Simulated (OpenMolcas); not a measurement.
**CO₂: excited-state calculation (part 1 of 3)**

CO₂, SMILES O=C=O, computed with CASPT2/cc-pVDZ (OpenMolcas 26.06).

The geometry comes from this level: PBE0-D4/def2-TZVP.

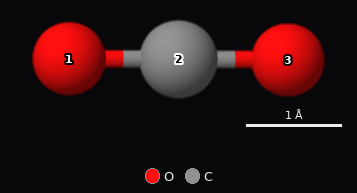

Figure 1. The structure as given in the input (ball-and-stick view, seen on its broad side; atoms are numbered from 1 in the order of the input). Bond lengths as drawn: C–O 1.16 Å.

**The input**
```
* CO2 CASPT2
&GATEWAY
COORD
input.xyz
BASIS
cc-pVDZ
GROUP
NoSym
&SEWARD
&RASSCF
FILEORB
$CurrDir/step2.RasOrb
SPIN
1
NACTEL
2 0 0
INACTIVE
10
RAS2
2
CIROOT
3 3 1
ORBLISTING
NoCore
ORBAPPEAR
Compact
PRWF
0.1
&CASPT2
MULTISTATE
all
NOMULTISTATE
IPEA
0
SHIFT
0.3
```

**File input.xyz**
```
3

O      0.371620    -1.091900     0.088230
C      0.000120     0.000050     0.000070
O     -0.371750     1.091850    -0.088290
```

Run as:
```bash
export MOLCAS_MEM=1860
pymolcas step11.input > step11.log
```

**Output**
```
--- Start Module: gateway ---

                                              &GATEWAY

                       available to each process: 1.9 GB of memory, 1 thread

++    Symmetry information:
      ---------------------

                    Character Table for C1

                             E
                    a        1  x, y, xy, Rz, z, xz, Ry, yz, Rx, I
--

++    Basis set information:
      ----------------------

      Basis set label: O.CC-PVDZ.........

      Electronic valence basis set:
      ------------------
      Associated Effective Charge   8.000000 au
      Associated Actual Charge      8.000000 au
      Nuclear Model: Point charge

      Shell  nPrim  nBasis  Cartesian Spherical Contaminant
         s       9       3        X
         p       4       2        X
         d       1       1                 X

      Basis set label: C.CC-PVDZ.........

      Electronic valence basis set:
      ------------------
      Associated Effective Charge   6.000000 au
      Associated Actual Charge      6.000000 au
      Nuclear Model: Point charge

      Shell  nPrim  nBasis  Cartesian Spherical Contaminant
         s       9       3        X
         p       4       2        X
         d       1       1                 X

      Basis set label: O.CC-PVDZ.........

      Electronic valence basis set:
      ------------------
      Associated Effective Charge   8.000000 au
      Associated Actual Charge      8.000000 au
      Nuclear Model: Point charge

      Shell  nPrim  nBasis  Cartesian Spherical Contaminant
         s       9       3        X
         p       4       2        X
         d       1       1                 X
--

++    Molecular structure info:
      -------------------------

                    ************************************************
                    **** Cartesian Coordinates / bohr, angstrom ****
                    ************************************************

     Center  Label                x              y              z                     x              y              z
        1      O1               0.702260      -2.063392       0.166731              0.371620      -1.091900       0.088230
        2      C2               0.000227       0.000094       0.000132              0.000120       0.000050       0.000070
        3      O3              -0.702506       2.063297      -0.166844             -0.371750       1.091850      -0.088290

                    ***************************************
                    *    InterNuclear Distances / bohr    *
                    ***************************************

               1 O1            2 C2            3 O3
    1 O1       0.000000
    2 C2       2.185997        0.000000
    3 O3       4.371979        2.185983        0.000000

                    *******************************************
                    *    InterNuclear Distances / angstrom    *
                    *******************************************

               1 O1            2 C2            3 O3
    1 O1       0.000000
    2 C2       1.156780        0.000000
    3 O3       2.313552        1.156772        0.000000

                    **************************************
                    *    Valence Bond Angles / degree    *
                    **************************************
                          Atom centers                 Phi
                      1 O1       2 C2       3 O3       179.98
--

            Nuclear Potential Energy             58.55471184 au

--- Stop Module: gateway /rc=_RC_ALL_IS_WELL_ ---

--- Start Module: seward ---

                                              &SEWARD

                       available to each process: 1.9 GB of memory, 1 thread

               SEWARD will generate:
                  Multipole Moment integrals up to order  2
                  Kinetic Energy integrals
                  Nuclear Attraction integrals (point charge)
                  One-Electron Hamiltonian integrals
                  Velocity integrals
                  Orbital angular momentum around ( -0.0000  -0.0000  -0.0000 )
                  Velocity quadrupole around ( -0.0000  -0.0000  -0.0000 )
                  Two-Electron Repulsion integrals

                   Integrals are discarded if absolute value <: 1.00E-14
                   Integral cutoff threshold is set to       <: 1.00E-16

            Nuclear Potential Energy             58.55471184 au

      Basis set specifications :
      Symmetry species         a
      Basis functions           42

--- Stop Module: seward /rc=_RC_ALL_IS_WELL_ ---
--- Module seward spent 1 second ---

--- Start Module: rasscf ---

                                              &RASSCF

                       available to each process: 1.9 GB of memory, 1 thread

      Header of the ONEINT file:
      --------------------------

      OrdInt status: non-squared

      Cartesian coordinates in angstrom:
      -----------------------------------------------------
      No.  Label        X            Y            Z
      -----------------------------------------------------
       1   O1         0.37162000  -1.09190000   0.08823000
       2   C2         0.00012000   0.00005000   0.00007000
       3   O3        -0.37175000   1.09185000  -0.08829000
      -----------------------------------------------------
      Nuclear repulsion energy =   58.55471184

++    Wave function specifications:
      -----------------------------

      Number of closed shell electrons          20
      Number of electrons in active shells       2
      Max number of holes in RAS1 space          0
      Max nr of electrons in RAS3 space          0
      Number of inactive orbitals               10
      Number of active orbitals                  2
      Number of secondary orbitals              30
      Spin quantum number                      0.0
      State symmetry                             1
--

++    Orbital specifications:
      -----------------------

      Symmetry species                           1
                                                 a
      Frozen orbitals                            0
      Inactive orbitals                         10
      Active orbitals                            2
      RAS1 orbitals                              0
      RAS2 orbitals                              2
      RAS3 orbitals                              0
      Secondary orbitals                        30
      Deleted orbitals                           0
      Number of basis functions                 42
--

++    CI expansion specifications:
      ----------------------------

      Number of CSFs                             3
      Number of spin combinations                3
      Number of determinants                     4
      Number of root(s) required                 3
      Root chosen for geometry opt.              3
      CI roots used                              1     2     3
      weights                                0.333 0.333 0.333
      highest root included in the CI            3
      max. size of the explicit Hamiltonian      3
--

++    Optimization specifications:
      ----------------------------

      RASSCF algorithm: Conventional
      Maximum number of macro iterations       200
      Maximum number of SX iterations          100
      Threshold for RASSCF energy            1.000E-08
      Threshold for max MO rotation          1.000E-01
      Threshold for max BLB element          1.000E-04
      Level shift parameter                  5.000E-01
      Make Quasi-Newton update
--

      The MO-coefficients are taken from the file:
      step2.RasOrb
      Title: RASSCF average (pseudo-natural) orbitals

      Total molecular charge    0.00

      ************************************************************************************************************************
      *                                            Wave function control section                                             *
      ************************************************************************************************************************

                                         RASSCF iterations: Energy and convergence statistics
                                         ----------------------------------------------------

          iter iter root      energy       change     param      element    value   shift minimum  type update hh:mm:ss
 Nr of preliminary CI iterations:   1
        1   1    3    0  -187.25975482    0.00E+00   5.01E-06    6  18 1  6.48E-06   0.15   0.00    SX    NO    0:00:00
        2   1    3    0  -187.25975482   -1.06E-10  -3.01E-06   10  28 1  3.35E-06   0.15   0.00    SX    NO    0:00:00
        3   1    3    0  -187.25975482   -2.11E-11  -2.54E-06    7  27 1 -2.03E-06   0.15   0.00    SX    NO    0:00:00
        4   1    3    0  -187.25975482   -6.03E-12  -3.54E-06   10  12 1 -1.81E-06   0.15   0.00    SX    NO    0:00:00
      Convergence after  4 iterations
        5   1    3    0  -187.25975482   -1.08E-12  -3.54E-06    7  18 1  1.93E-06   0.15   0.00    SX    NO    0:00:00

      ************************************************************************************************************************
                                                      Wave function printout:
                       occupation of active orbitals, and spin coupling of open shells (u,d: Spin up or down)
      ************************************************************************************************************************

      Note: transformation to natural orbitals
      has been made, which may change the order of the CSFs.

      printout of CI-coefficients larger than  0.10 for root  1
      energy=    -187.635091
      conf/sym  11     Coeff  Weight
             1  20   0.77022 0.59324
             2  ud   0.59857 0.35828
             3  02   0.22017 0.04847

      printout of CI-coefficients larger than  0.10 for root  2
      energy=    -187.303866
      conf/sym  11     Coeff  Weight
             1  20  -0.59292 0.35156
             2  ud   0.54487 0.29688
             3  02   0.59292 0.35156

      printout of CI-coefficients larger than  0.10 for root  3
      energy=    -186.840307
      conf/sym  11     Coeff  Weight
             1  20   0.23494 0.05520
             2  ud  -0.58723 0.34484
             3  02   0.77458 0.59997

      Natural orbitals and occupation numbers for root  1
      sym 1:   1.999817   0.000183

      Natural orbitals and occupation numbers for root  2
      sym 1:   1.000000   1.000000

      Natural orbitals and occupation numbers for root  3
      sym 1:   0.000183   1.999817

      ************************************************************************************************************************
      *                                                    Final results                                                     *
      ************************************************************************************************************************

++    Final optimization conditions:
      ------------------------------

      Average CI energy                            -187.25975482
      RASSCF energy for state  3                   -186.84030657
      Super-CI energy                                -0.00000000
      RASSCF energy change                           -0.00000000
      Max change in MO coefficients              -2.754E-06
      Max non-diagonal density matrix element    -3.544E-06
      Maximum BLB matrix element                  1.926E-06
      (orbital pair   7,  18 in symmetry   1)
      Norm of electronic gradient            2.818E-01
--

      Final state energy(ies):
      ------------------------

::    RASSCF root number  1 Total energy:   -187.63509149
::    RASSCF root number  2 Total energy:   -187.30386641
::    RASSCF root number  3 Total energy:   -186.84030657

++    Molecular orbitals:
      -------------------

      Pseudonatural active orbitals and approximate occupation numbers

      MOLECULAR ORBITALS FOR SYMMETRY SPECIES 1: a

      INDEX  ENERGY  OCCUPATION COEFFICIENTS ...
          1  -20.6972    2.0000
                 1 O1     1s     (-0.9882)  29 O3     1s     ( 0.1585)
          2  -20.6972    2.0000
                 1 O1     1s     ( 0.1586)  29 O3     1s     ( 0.9882)
          3  -11.3492    2.0000
                15 C2     1s     ( 1.0016)
          4   -1.5309    2.0000
                 2 O1     2s     ( 0.5641)   6 O1     2py    ( 0.1433)  16 C2     2s     ( 0.5433)  17 C2     *s     (-0.2236)
                30 O3     2s     ( 0.5641)  34 O3     2py    (-0.1432)
          5   -1.4803    2.0000
                 2 O1     2s     (-0.6304)   6 O1     2py    (-0.1457)  18 C2     2px    (-0.1455)  20 C2     2py    ( 0.4273)
                21 C2     *py    (-0.1973)  30 O3     2s     ( 0.6304)  34 O3     2py    (-0.1456)
          6   -0.8172    2.0000
                 2 O1     2s     ( 0.3610)   4 O1     2px    ( 0.1624)   6 O1     2py    (-0.4774)  16 C2     2s     (-0.6065)
                17 C2     *s     ( 0.2507)  30 O3     2s     ( 0.3610)  32 O3     2px    (-0.1626)  34 O3     2py    ( 0.4774)

          7   -0.7615    2.0000
                 2 O1     2s     (-0.2703)   4 O1     2px    (-0.1867)   6 O1     2py    ( 0.5487)  18 C2     2px    ( 0.1706)
                20 C2     2py    (-0.5012)  21 C2     *py    ( 0.2746)  30 O3     2s     ( 0.2703)  32 O3     2px    (-0.1869)
                34 O3     2py    ( 0.5486)
          8   -0.7293    2.0000
                 4 O1     2px    (-0.1760)   8 O1     2pz    ( 0.5152)  18 C2     2px    (-0.1736)  22 C2     2pz    ( 0.5081)
                23 C2     *pz    (-0.1017)  32 O3     2px    (-0.1760)  36 O3     2pz    ( 0.5152)
          9   -0.6472    2.0000
                 4 O1     2px    (-0.4468)   6 O1     2py    (-0.1648)   8 O1     2pz    (-0.1585)  18 C2     2px    (-0.4863)
                20 C2     2py    (-0.1795)  22 C2     2pz    (-0.1725)  32 O3     2px    (-0.4468)  34 O3     2py    (-0.1650)
                36 O3     2pz    (-0.1585)
         10   -0.5983    2.0000
                 4 O1     2px    ( 0.2221)   8 O1     2pz    (-0.6501)  32 O3     2px    (-0.2221)  36 O3     2pz    ( 0.6501)

         11   -0.2641    1.0000
                 4 O1     2px    (-0.4240)   6 O1     2py    (-0.1780)   8 O1     2pz    (-0.4177)  18 C2     2px    (-0.1352)
                22 C2     2pz    ( 0.3956)  23 C2     *pz    ( 0.1239)  32 O3     2px    ( 0.5868)  34 O3     2py    ( 0.1952)

         12   -0.0476    1.0000
                 4 O1     2px    (-0.4245)   6 O1     2py    (-0.1167)   8 O1     2pz    ( 0.3419)   9 O1     *pz    ( 0.1149)
                18 C2     2px    ( 0.2490)  22 C2     2pz    (-0.7288)  23 C2     *pz    (-0.2283)  32 O3     2px    ( 0.1243)
                36 O3     2pz    ( 0.5365)  37 O3     *pz    ( 0.1246)
--

      Von Neumann Entropy (Root   1) =  0.00136

      Mulliken population analysis for root number:  1
      -----------------------------------------------

++    Molecular charges:
      ------------------

      Mulliken charges per centre and basis function type
      ---------------------------------------------------

                O1      C2      O3
      1s       2.0018  2.0033  2.0018
      2s       1.8914  1.2784  1.8914
      2px      1.5528  0.8698  1.5527
      2pz      1.6556  0.8247  1.6556
      2py      1.5150  0.9821  1.5151
      *s      -0.1245 -0.4419 -0.1245
      *px     -0.0032 -0.1393 -0.0033
      *pz     -0.0498 -0.1474 -0.0498
      *py     -0.1209 -0.1875 -0.1209
      *d2+     0.0083  0.0697  0.0083
      *d1+     0.0008  0.0110  0.0008
      *d0      0.0030  0.0148  0.0030
      *d1-     0.0059  0.0845  0.0059
      *d2-     0.0081  0.0898  0.0081
      Total    8.3440  5.3119  8.3440

      N-E     -0.3440  0.6881 -0.3440

      Total electronic charge=   22.000000

      Total            charge=   -0.000000
--

      Expectation values of various properties for root number:  1
      -----------------------------------------------------------

++    Molecular properties:
      ---------------------

      Charge (e):
                      =   -0.0000
      Dipole Moment (debye):
      Origin of the operator (angstrom)=   -0.0000   -0.0000   -0.0000
                   X=  8.4034E-04               Y=  3.5448E-04               Z=  5.7047E-04           Total=  1.0758E-03
      Quadrupole Moment (debye*angstrom):
      Origin of the operator (angstrom)=   -0.0000   -0.0000   -0.0000
                  XX= -1.5179E+01              XY=  1.7905E+00              XZ= -2.4949E-01              YY= -1.9855E+01
                  YZ=  4.1338E-01              ZZ= -1.4334E+01
      In traceless form (debye*angstrom)
                  XX=  1.9153E+00              XY=  2.6858E+00              XZ= -3.7423E-01              YY= -5.0989E+00
                  YZ=  6.2007E-01              ZZ=  3.1836E+00
--

      Von Neumann Entropy (Root   2) =  1.00000

      Mulliken population analysis for root number:  2
      -----------------------------------------------

++    Molecular charges:
      ------------------

      Mulliken charges per centre and basis function type
      ---------------------------------------------------

                O1      C2      O3
      1s       2.0018  2.0033  2.0018
      2s       1.8914  1.2784  1.8914
      2px      1.2121  0.9284  1.2122
      2pz      1.7441  1.3264  1.7442
      2py      1.4667  0.9828  1.4667
      *s      -0.1245 -0.4419 -0.1245
      *px     -0.0171 -0.1263 -0.0172
      *pz     -0.0474 -0.0365 -0.0474
      *py     -0.1229 -0.1874 -0.1229
      *d2+     0.0081  0.0472  0.0081
      *d1+     0.0010  0.0092  0.0010
      *d0      0.0030  0.0146  0.0030
      *d1-     0.0088  0.0798  0.0088
      *d2-     0.0080  0.0557  0.0080
      Total    8.0331  5.9337  8.0332

      N-E     -0.0331  0.0663 -0.0332

      Total electronic charge=   22.000000

      Total            charge=   -0.000000
--

      Expectation values of various properties for root number:  2
      -----------------------------------------------------------

++    Molecular properties:
      ---------------------
```

Timing: the OpenMolcas run behind this (3 atoms in its input) took 3.6 s on one thread of Intel Xeon Platinum 8259CL (Skylake/Cascade Lake). The host was shared with other jobs.
